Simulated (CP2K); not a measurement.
**[BF4]− (tetrafluoroborate) at AM1**

Aim: the energy change on altering one bond length of [BF4]− (tetrafluoroborate) at AM1, from 2 runs. 

The calculation is run with CP2K 2026.2.

3 further runs of the same task are left out: 3 that didn't finish. Runs told in other sessions of the task aren't counted.

## Step 1: The system as given

[BF4]−: 5 atoms, total charge -1, spin state singlet. As SMILES, `F[B-](F)(F)F`. The coordinates come from a PBE0-D4/def2-TZVPD relaxation.

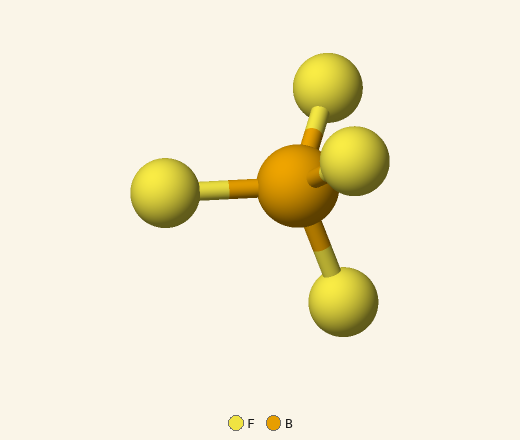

The structure, seen from a chosen angle (fluorine yellow, boron amber).

## Step 2: A single-point energy at AM1

Input file molecule.inp:

```
&GLOBAL
  PROJECT molecule
  RUN_TYPE ENERGY
  PRINT_LEVEL MEDIUM
&END GLOBAL

&FORCE_EVAL
  METHOD Quickstep
  &DFT
    CHARGE -1
    MULTIPLICITY 1
    &QS
      METHOD AM1
      EPS_DEFAULT 1.0E-10
      &SE
        &COULOMB
          CUTOFF [angstrom] 50
          RC_RANGE [angstrom] 0
        &END COULOMB
        &EXCHANGE
          CUTOFF [angstrom] 50
          RC_RANGE [angstrom] 0
        &END EXCHANGE
      &END SE
    &END QS
    &POISSON
      PERIODIC NONE
      POISSON_SOLVER ANALYTIC
    &END POISSON
    &SCF
      SCF_GUESS ATOMIC
      EPS_SCF 1.0E-06
      MAX_SCF 30
      &OT ON
        MINIMIZER DIIS
        PRECONDITIONER FULL_ALL
      &END OT
      &OUTER_SCF
        EPS_SCF 1.0E-06
        MAX_SCF 5
      &END OUTER_SCF
    &END SCF
    &PRINT
      &MOMENTS
        PERIODIC F
        REFERENCE COM
        MAX_MOMENT 1
      &END MOMENTS
      &MO_CUBES
        NLUMO 3
        NHOMO -1
        WRITE_CUBE F
      &END MO_CUBES
      &HIRSHFELD OFF
      &END HIRSHFELD
    &END PRINT
  &END DFT
  &SUBSYS
    &CELL
      ABC [angstrom] 10.2 10.2 9.9
      PERIODIC NONE
    &END CELL
    &COORD
      UNIT bohr
      F     -0.1079034    -0.0759670     2.6531755
      B      0.0000000     0.0000000     0.0001890
      F      1.7931611    -1.7593350    -0.8639828
      F     -2.3857792    -0.6030116    -1.0009879
      F      0.7005215     2.4383136    -0.7883937
    &END COORD
    &TOPOLOGY
      &CENTER_COORDINATES
      &END CENTER_COORDINATES
    &END TOPOLOGY
  &END SUBSYS
&END FORCE_EVAL
```

Command:

```console
$ OMP_NUM_THREADS=1 cp2k.psmp -i molecule.inp > molecule.out 2>&1
```

Output:

```text
CP2K| version string:                                       CP2K version 2026.2
[...]
 GLOBAL| Method name                                                        CP2K
[...]
 GLOBAL| Run type                                                         ENERGY
[...]
                             - Atoms:                                          5
[...]
                             - Spherical basis functions:                     20
[...]
 Number of electrons:                                                         32
[...]
     1 OT DIIS     0.15E+00    0.0     0.36149811       -69.8282791756 -6.98E+01
[...]
     5 OT DIIS     0.15E+00    0.0     0.00000038       -74.1917399793 -9.98E-10
  *** SCF run converged in     5 steps ***
  Core-core repulsion energy [eV]:                           2437.12679963710434
  Core Hamiltonian energy [eV]:                             -3457.45096453400993
  Two-electron integral energy [eV]:                        -1997.07150133197774
  Electronic energy [eV]:                                   -4455.98671519999880
  Total energy [eV]:                                        -2018.85991556289468
  Atomic reference energy [eV]:                              2002.04069693578253
  Heat of formation [kcal/mol]:                              -387.86042637579590
[...]
 SE_DIPOLE| Moment [Debye]         -0.00003863       0.00007933      -0.00111037
 SE_DIPOLE| Derivative [a.u.]       0.00000000       0.00000000       0.00000000
 *** WARNING in qs_scf_post_se.F:140 :: Printing of MO cube files not ***
 *** implemented for Semi-Empirical method.                           ***
 ENERGY| Total FORCE_EVAL ( QS ) energy [hartree]            -74.191739979312800
[...]
```

Wall time 0.96 s (1 thread of Intel Xeon 6975P-C (Granite Rapids), shared host); peak memory 0.26 GiB.

## Step 3: The distorted shape

Input file gas.inp:

```
&FORCE_EVAL
    METHOD QS
    &DFT
        CHARGE -1
        &QS
            METHOD AM1
            EPS_DEFAULT 1.0E-10
            &SE
                &COULOMB
                    CUTOFF [angstrom] 50
                    RC_RANGE [angstrom] 0
                &END COULOMB
                &EXCHANGE
                    CUTOFF [angstrom] 50
                    RC_RANGE [angstrom] 0
                &END EXCHANGE
            &END SE
        &END QS
        &POISSON
            PERIODIC NONE
            POISSON_SOLVER ANALYTIC
        &END POISSON
        &SCF
            SCF_GUESS ATOMIC
            EPS_SCF 1.0E-06
            MAX_SCF 30
            &OT
                MINIMIZER DIIS
                PRECONDITIONER FULL_ALL
            &END OT
            &OUTER_SCF
                EPS_SCF 1.0E-06
                MAX_SCF 5
            &END OUTER_SCF
        &END SCF
        &PRINT
            &MOMENTS
                PERIODIC F
                REFERENCE COM
                MAX_MOMENT 1
            &END MOMENTS
            &MO_CUBES
                NLUMO 3
                NHOMO -1
                WRITE_CUBE F
            &END MO_CUBES
            &HIRSHFELD OFF
            &END HIRSHFELD
        &END PRINT
    &END DFT
    &SUBSYS
        &CELL
            ABC 10.2 10.2 10.6
            PERIODIC NONE
        &END CELL
        &COORD
            UNIT bohr
            F     -0.1618588    -0.1139524     3.9797557
            B      0.0000000     0.0000000     0.0001890
            F      1.7931611    -1.7593350    -0.8639828
            F     -2.3857792    -0.6030116    -1.0009879
            F      0.7005215     2.4383136    -0.7883937
        &END COORD
        &TOPOLOGY
            &CENTER_COORDINATES
            &END CENTER_COORDINATES
        &END TOPOLOGY
    &END SUBSYS
&END FORCE_EVAL

&GLOBAL
    PROJECT gas
    RUN_TYPE ENERGY
    PRINT_LEVEL MEDIUM
&END GLOBAL
```

Command:

```console
$ OMP_NUM_THREADS=1 cp2k.psmp -i gas.inp > gas.out 2>&1
```

Output:

```text
CP2K| version string:                                       CP2K version 2026.2
[...]
 GLOBAL| Method name                                                        CP2K
[...]
 GLOBAL| Run type                                                         ENERGY
[...]
                             - Atoms:                                          5
[...]
                             - Spherical basis functions:                     20
[...]
 Number of electrons:                                                         32
[...]
     1 OT DIIS     0.15E+00    0.0     0.36995842       -69.9530611084 -7.00E+01
[...]
     6 OT DIIS     0.15E+00    0.0     0.00000054       -74.0347335517 -2.53E-10
  *** SCF run converged in     6 steps ***
  Core-core repulsion energy [eV]:                           2224.13103836012397
  Core Hamiltonian energy [eV]:                             -3456.71863211980735
  Two-electron integral energy [eV]:                        -1563.99991926778557
  Electronic energy [eV]:                                   -4238.71859175369991
  Total energy [eV]:                                        -2014.58755339357594
  Atomic reference energy [eV]:                              2002.04069693578253
  Heat of formation [kcal/mol]:                              -289.33740640906672
[...]
 SE_DIPOLE| Moment [Debye]         -0.13191695      -0.09272513       3.24088219
 SE_DIPOLE| Derivative [a.u.]       0.00000000       0.00000000       0.00000000
 *** WARNING in qs_scf_post_se.F:140 :: Printing of MO cube files not ***
 *** implemented for Semi-Empirical method.                           ***
 ENERGY| Total FORCE_EVAL ( QS ) energy [hartree]            -74.034733551714694
[...]
```

Wall time 0.92 s (1 thread of Intel Xeon 6975P-C (Granite Rapids), shared host); peak memory 0.26 GiB.

## Step 4: Summary of results

At AM1:

| quantity | value |
| --- | --- |
| first shape: total energy | -74.19174 Eh |
| first shape: heat of formation | -387.9 kcal/mol |
| distorted shape: total energy | -74.03473 Eh |
| distorted shape: heat of formation | -289.3 kcal/mol |
| energy change with the F1–B2 bond stretched from 1.406 to 2.108 Å | 4.272 eV |

What this shows: With the F1–B2 bond stretched from 1.406 to 2.108 Å the energy rises by 4.27 eV (99 kcal/mol). The first shape isn't relaxed at this level, so the change isn't measured from a minimum.
